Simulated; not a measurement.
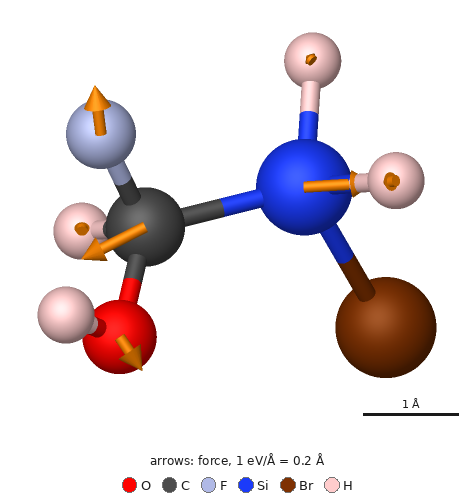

Starting geometry of CH4BrFOSi (coarse preliminary run) with the computed forces as orange arrows. The picture is a ball-and-stick view, seen at a tilt.

The start comes from a force field.

The calculation used an electronic-structure code, RKS PBE-D4/def2-SVP.

Input
```yaml
crystal:
  periodic: [false, false, false]
  atoms:
    - {symbol: O, position_ang: [0.674200, 1.584000, 0.287000]}
    - {symbol: C, position_ang: [0.610200, 0.203300, 0.324800]}
    - {symbol: F, position_ang: [0.581700, -0.075800, 1.645300]}
    - {symbol: Si, position_ang: [-0.716600, -0.700200, -0.489100]}
    - {symbol: Br, position_ang: [-0.714000, -0.425500, -2.707300]}
    - {symbol: H, position_ang: [0.831100, 1.904900, 1.189400]}
    - {symbol: H, position_ang: [1.597600, -0.141400, -0.068800]}
    - {symbol: H, position_ang: [-0.656500, -2.159400, -0.240500]}
    - {symbol: H, position_ang: [-2.119400, -0.236200, 0.042200]}
basis:
  gaussian: {orbitals: def2-SVP}
hamiltonian: {xc: pbe, dispersion: d4}
relax: {f_tol: 0.03, max_steps: 200}
```

Run as
```bash
dft run in.yaml --threads 4 --pin off --events-out ev --progress --plain --max-ram 10444MiB
```

Q: What follows when this structure is relaxed?

A: It isn't relaxed: the largest force vector, on C atoms, is 3.80 eV/Å. The final displacements have little in common with the starting forces (cosine between the two patterns 0.19). After 8 accepted moves (9 points after the start) the energy has fallen by 15.3 kcal/mol. Largest force component: 3.6 eV/Å at the start, 0.029 eV/Å at the end. The line search rejected the trial step at point 5 of the run, counted from 0. The largest move after the best rigid fit is that of H6, 0.58 Å. Largest moves by element: H 0.58 Å, O 0.30 Å, F 0.25 Å, Br 0.17 Å, C 0.12 Å, Si 0.08 Å. Among the contacts that change: C2–Si4 1.800 → 1.922 Å, Si4–H9 1.570 → 1.498 Å, C2–F3 1.350 → 1.417 Å, Si4–H8 1.481 → 1.499 Å. Among the angles between lasting bonds that change: O1–C2–Si4 121.5° → 109.4°, O1–C2–H7 104.9° → 112.9°, O1–C2–F3 103.5° → 111.4°. Among other motions, groups turn about O1–C2 by about 60°.

The run behind this (9 atoms in its input) needed 12 s of wall time on 4 threads of Arm Neoverse V2. The host was shared, and the program was a development build.
